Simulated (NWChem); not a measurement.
Run report: SiHClF, single-point calculation

System: SiHClF, multiplicity 2.
Method: MP2/6-31G*, UHF (NWChem 7.3.0).

The geometry comes from this level: GFN2-xTB.

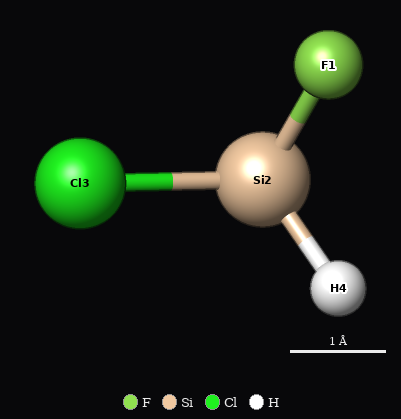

Fig. 1: The input geometry (ball-and-stick view, seen at a tilt; atoms are numbered from 1 in the order of the input). Bond lengths as drawn: Cl–Si 2.01 Å, F–Si 1.62 Å and H–Si 1.45 Å.

Results in brief:

| quantity | value |
| --- | --- |
| outcome | converged |
| total energy | −848.840126 hartree |
| SCF energy | −848.477756 hartree |
| correlation energy | −0.362370 hartree |
| basis functions | 52 |
| ⟨S²⟩ | 0.753 |
| hardware | 1 thread of Intel Xeon @ 3.00GHz (Skylake/Cascade Lake), 64 GiB of memory available, shared host |
| wall time | 9.3 s |
| peak memory | 0.25 GiB |

Remarks:

Settings chosen away from the usual ones: max_iter set to 75 (from 60); cc_conv set to 1e-08.

Input file:
```
start run
title "ClFHSi"
memory 2200 mb

geometry noautosym nocenter noautoz
   F    -0.992950   -0.342310    1.062500
   Si   -0.204890   -0.223210   -0.347440
   Cl    1.732630   -0.546640    0.075470
   H    -0.534790    1.112160   -0.790530
end

basis spherical bse
   * library 6-31G*
end

scf
   doublet
   uhf
   maxiter 75
   noprint "final vectors analysis"
end

tce
   scf
   mbpt2
   freeze core 11
   thresh 1e-08
end

task tce
```

Launch command:
```bash
nwchem run.nw > run.out
```

Log:
```
Northwest Computational Chemistry Package (NWChem) 7.3.0
             --------------------------------------------------------

           Job information
           ---------------

    nwchem branch   = 7.3.0
    use scalapack   = T
    input           = run.nw
    prefix          = run.
    data base       = ./run.db
    status          = startup
    nproc           =        1

           Memory information
           ------------------

    heap     =     72089594 doubles =      550.0 Mbytes
    stack    =     72089599 doubles =      550.0 Mbytes
    global   =    144179200 doubles =     1100.0 Mbytes (distinct from heap & stack)
    total    =    288358393 doubles =     2200.0 Mbytes
    verify   = yes
    hardfail = no

           Directory information
           ---------------------

  0 permanent = .
  0 scratch   = .

                                NWChem Input Module
                                -------------------

                                      ClFHSi
                                      ------

 Scaling coordinates for geometry "geometry" by  1.889725989
 (inverse scale =  0.529177249)

                             Geometry "geometry" -> ""
                             -------------------------

 Output coordinates in angstroms (scale by  1.889725989 to convert to a.u.)

  No.       Tag          Charge          X              Y              Z
 ---- ---------------- ---------- -------------- -------------- --------------
    1 F                    9.0000    -0.99295000    -0.34231000     1.06250000
    2 Si                  14.0000    -0.20489000    -0.22321000    -0.34744000
    3 Cl                  17.0000     1.73263000    -0.54664000     0.07547000
    4 H                    1.0000    -0.53479000     1.11216000    -0.79053000

      Atomic Mass
      -----------

      F                 18.998400
      Si                27.976930
      Cl                34.968850
      H                  1.007825

 Effective nuclear repulsion energy (a.u.)     141.8796756556

            Nuclear Dipole moment (a.u.)
            ----------------------------
        X                 Y               Z
 ---------------- ---------------- ----------------
    32.3424902192   -27.1864484484     9.8091896615

            XYZ format geometry
            -------------------
     4
 geometry
 F                    -0.99295000    -0.34231000     1.06250000
 Si                   -0.20489000    -0.22321000    -0.34744000
 Cl                    1.73263000    -0.54664000     0.07547000
 H                    -0.53479000     1.11216000    -0.79053000

 ==============================================================================
                                internuclear distances
 ------------------------------------------------------------------------------
       center one      |      center two      | atomic units |  angstroms
 ------------------------------------------------------------------------------
    2 Si               |   1 F                |     3.06063  |     1.61962
    3 Cl               |   2 Si               |     3.79710  |     2.00934
    4 H                |   2 Si               |     2.73088  |     1.44512
 ------------------------------------------------------------------------------
                         number of included internuclear distances:          3
 ==============================================================================

 ==============================================================================
                                 internuclear angles
 ------------------------------------------------------------------------------
        center 1       |       center 2       |       center 3       |  degrees
 ------------------------------------------------------------------------------
    1 F                |   2 Si               |   3 Cl               |   105.91
    1 F                |   2 Si               |   4 H                |   102.93
    3 Cl               |   2 Si               |   4 H                |   115.68
 ------------------------------------------------------------------------------
                            number of included internuclear angles:          3
 ==============================================================================

 Summary of "ao basis" -> "" (spherical)
 ------------------------------------------------------------------------------
       Tag                 Description            Shells   Functions and Types
 ---------------- ------------------------------  ------  ---------------------
 *                           6-31G*                   on all atoms

                      Basis "ao basis" -> "ao basis" (spherical)
                      -----
  [basis functions not shown]

 Summary of "ao basis" -> "ao basis" (spherical)
 ------------------------------------------------------------------------------
       Tag                 Description            Shells   Functions and Types
 ---------------- ------------------------------  ------  ---------------------
 F                           6-31G*                  6       14   3s2p1d
 Si                          6-31G*                  8       18   4s3p1d
 Cl                          6-31G*                  8       18   4s3p1d
 H                           6-31G*                  2        2   2s

                                 NWChem SCF Module
                                 -----------------

                                      ClFHSi

  ao basis        = "ao basis"
  functions       =    52
  atoms           =     4
  alpha electrons =    21
  beta  electrons =    20
  charge          =   0.00
  wavefunction    = UHF
  input vectors   = atomic
  output vectors  = ./run.movecs
  use symmetry    = F
  symmetry adapt  = F

 Summary of "ao basis" -> "ao basis" (spherical)
 ------------------------------------------------------------------------------
       Tag                 Description            Shells   Functions and Types
 ---------------- ------------------------------  ------  ---------------------
 F                           6-31G*                  6       14   3s2p1d
 Si                          6-31G*                  8       18   4s3p1d
 Cl                          6-31G*                  8       18   4s3p1d
 H                           6-31G*                  2        2   2s

 Forming initial guess at       0.1s

      Superposition of Atomic Density Guess
      -------------------------------------

 Sum of atomic energies:        -848.13845460

      Non-variational initial energy
      ------------------------------

 Total energy =    -848.620417
 1-e energy   =   -1457.842569
 2-e energy   =     467.342477
 HOMO         =      -0.137509
 LUMO         =       0.078750

 Starting SCF solution at       0.4s

 ----------------------------------------------
         Quadratically convergent UHF

 Convergence threshold     :          1.000E-04
 Maximum no. of iterations :           75
 Integral*density screening:          1.000E-07
 ----------------------------------------------

              iter       energy          gnorm     gmax       time
             ----- ------------------- --------- --------- --------
                 1     -848.4162908937  6.40D-01  1.07D-01      0.7
                 2     -848.4689999224  1.93D-01  4.23D-02      1.4
                 3     -848.4777333480  7.96D-03  1.52D-03      2.7
                 4     -848.4777562634  2.66D-05  5.72D-06      5.0

       Final UHF  results
       ------------------

         Total SCF energy =   -848.477756263410
      One electron energy =  -1458.843822279960
      Two electron energy =    468.486390360912
 Nuclear repulsion energy =    141.879675655637

                       Sz =      0.5000
                 Sz(Sz+1) =      0.7500
                      S^2 =      0.7531

        Time for solution =      4.6s

          Final alpha eigenvalues
          -----------------------

              1
    1 -104.8268
    2  -68.8602
    3  -26.2895
    4  -10.5697
    5   -8.0388
    6   -8.0353
    7   -8.0347
    8   -6.2155
    9   -4.3256
   10   -4.3185
   11   -4.3171
   12   -1.5854
   13   -1.1280
   14   -0.7741
   15   -0.6756
   16   -0.6670
   17   -0.6400
   18   -0.5517
   19   -0.5063
   20   -0.4887
   21   -0.3663
   22    0.1160
   23    0.1484
   24    0.2345
   25    0.2721
   26    0.3394
   27    0.3656
   28    0.4679
   29    0.5593
   30    0.6505
   31    0.6598

          Final beta eigenvalues
          ----------------------

              1
    1 -104.8256
    2  -68.8542
    3  -26.2863
    4  -10.5685
    5   -8.0362
    6   -8.0342
    7   -8.0329
    8   -6.2058
    9   -4.3147
   10   -4.3137
   11   -4.3050
   12   -1.5768
   13   -1.1180
   14   -0.7503
   15   -0.6653
   16   -0.6493
   17   -0.6156
   18   -0.5306
   19   -0.4889
   20   -0.4844
   21    0.0324
   22    0.1418
   23    0.1749
   24    0.2526
   25    0.2912
   26    0.3783
   27    0.3973
   28    0.4877
   29    0.5691
   30    0.6563
   31    0.6660

 center of mass
 --------------
 x =   0.80764069 y =  -0.70034542 z =   0.28038524

 moments of inertia (a.u.)
 ------------------
          99.096719873562          45.864592297159          65.398481436986
          45.864592297159         477.974536666246           8.954302375701
          65.398481436986           8.954302375701         406.892380958456

  Mulliken analysis of the total density
  --------------------------------------

    Atom       Charge   Shell Charges
 -----------   ------   -------------------------------------------------------
    1 F    9     9.53   2.00  0.92  3.29  1.05  2.26  0.01
    2 Si  14    13.05   2.00  2.00  5.98  0.91  1.47  0.24  0.20  0.26
    3 Cl  17    17.30   2.00  2.00  5.98  1.35  3.62  0.60  1.73  0.02
    4 H    1     1.12   0.51  0.61

  Mulliken analysis of the alpha density
  --------------------------------------

    Atom       Charge   Shell Charges
 -----------   ------   -------------------------------------------------------
    1 F    9     4.78   1.00  0.46  1.67  0.52  1.12  0.01
    2 Si  14     6.95   1.00  1.00  2.99  0.53  0.93  0.20  0.16  0.13
    3 Cl  17     8.67   1.00  1.00  2.99  0.68  1.84  0.29  0.86  0.01
    4 H    1     0.60   0.28  0.33

   Mulliken analysis of the beta density
   -------------------------------------

    Atom       Charge   Shell Charges
 -----------   ------   -------------------------------------------------------
    1 F    9     4.75   1.00  0.46  1.63  0.53  1.14  0.01
    2 Si  14     6.10   1.00  1.00  2.99  0.38  0.54  0.04  0.03  0.12
    3 Cl  17     8.63   1.00  1.00  2.99  0.67  1.78  0.30  0.87  0.01
    4 H    1     0.51   0.23  0.28

   Mulliken analysis of the spin density
   -------------------------------------

    Atom       Charge   Shell Charges
 -----------   ------   -------------------------------------------------------
    1 F    9     0.03   0.00  0.00  0.04 -0.00 -0.01 -0.00
    2 Si  14     0.85   0.00  0.00  0.00  0.14  0.39  0.16  0.13  0.01
    3 Cl  17     0.04   0.00  0.00  0.00  0.01  0.06 -0.01 -0.02  0.00
    4 H    1     0.09   0.04  0.05

       Multipole analysis of the density wrt the origin
       ------------------------------------------------

     L   x y z        total         alpha         beta         nuclear
     -   - - -        -----         -----         ----         -------
     0   0 0 0     -0.000000    -21.000000    -20.000000     41.000000

     1   1 0 0     -0.230894    -15.968533    -16.604851     32.342490
     1   0 1 0      0.121190     14.230046     13.077592    -27.186448
     1   0 0 1     -0.749178     -4.584414     -5.973954      9.809190

     2   2 0 0    -24.776535   -122.404540   -119.426215    217.054219
     2   1 1 0      0.416352     22.993352     23.834535    -46.411535
     2   1 0 1      1.167806     10.390434     11.677927    -20.900554
     2   0 2 0    -22.655004    -27.699850    -23.769583     28.814428
     2   0 1 1      0.442975      6.043917      7.855328    -13.456269
     2   0 0 2    -23.445575    -36.096275    -32.244453     44.895152

                   NWChem Extensible Many-Electron Theory Module
                   ---------------------------------------------

              ======================================================
                   This portion of the program was automatically
                  generated by a Tensor Contraction Engine (TCE).
                  The development of this portion of the program
                 and TCE was supported by US Department of Energy,
                Office of Science, Office of Basic Energy Science.
                      TCE is a product of Battelle and PNNL.
              ======================================================

                                      ClFHSi

            General Information
            -------------------
      Number of processors :     1
         Wavefunction type : Unrestricted Hartree-Fock
          No. of electrons :    41
           Alpha electrons :    21
            Beta electrons :    20
           No. of orbitals :   104
            Alpha orbitals :    52
             Beta orbitals :    52
        Alpha frozen cores :    11
         Beta frozen cores :    11
     Alpha frozen virtuals :     0
      Beta frozen virtuals :     0
         Spin multiplicity : doublet
    Number of AO functions :    52
       Number of AO shells :    24
        Use of symmetry is : off
      Symmetry adaption is : off
         Schwarz screening : 0.10D-09

          Correlation Information
          -----------------------
          Calculation type : Second-order tensor many-body perturbation theory
   Perturbative correction : none
            Max iterations :      100
        Residual threshold : 0.10D-07
     T(0) DIIS level shift : 0.00D+00
     L(0) DIIS level shift : 0.00D+00
     T(1) DIIS level shift : 0.00D+00
     L(1) DIIS level shift : 0.00D+00
     T(R) DIIS level shift : 0.00D+00
     T(I) DIIS level shift : 0.00D+00
   CC-T/L Amplitude update :  5-th order DIIS
                I/O scheme : Global Array Library
        L-threshold :  0.10D-07
        EOM-threshold :  0.10D-07
 no EOMCCSD initial starts read in
 TCE RESTART OPTIONS
 READ_INT:   F
 WRITE_INT:  F
 READ_TA:    F
 WRITE_TA:   F
 READ_XA:    F
 WRITE_XA:   F
 READ_IN3:   F
 WRITE_IN3:  F
 SLICE:      F
 D4D5:       F
 quantumc:   F
 qrotation:  F
 pwtce:      F
 qducc:      F
 nacto:                         0
 nrotv:                         0
 nrot:                          0

            Memory Information
            ------------------
          Available GA space size is     144173792 doubles
          Available MA space size is     144175916 doubles

 Maximum block size        32 doubles

 tile_dim =     32

 Block   Spin    Irrep     Size     Offset   Alpha
 -------------------------------------------------
   1    alpha     a     10 doubles       0       1
   2    beta      a      9 doubles      10       2
   3    alpha     a     31 doubles      19       3
   4    beta      a     32 doubles      50       4

 Global array virtual files algorithm will be used

 Parallel file system coherency ......... OK

 Fock matrix recomputed
 1-e file size   =             3362
 1-e file name   = ./run.f1

 tce_ao2e: fast2e=1
 half-transformed integrals in memory

 2-e (intermediate) file size =        12019280
 2-e (intermediate) file name = ./run.v2i

 tce_mo2e: fast2e=1
 2-e integrals stored in memory

 2-e file size   =          6645851
 2-e file name   = ./run.v2
 T1-number-of-tasks                    2

 t1 file size   =              598
 t1 file name   = ./run.t1
 t1 file handle =       -998
 T2-number-of-boxes                    3

 t2 file size   =           268324
 t2 file name   = ./run.t2
 t2 file handle =       -995

 MBPT(2) iterations
 --------------------------------------------------------
 Iter          Residuum       Correlation     Cpu    Wall
 --------------------------------------------------------
    1   0.0000012109135  -0.3623697263757     0.0     0.0
    2   0.0000000000117  -0.3623697170254     0.0     0.0
 --------------------------------------------------------
 Iterations converged
 MBPT(2) correlation energy / hartree =        -0.362369717025364
 MBPT(2) total energy / hartree       =      -848.840125980435573

 Task  times  cpu:        8.5s     wall:        8.5s
 Total times  cpu:        8.5s     wall:        8.5s
```
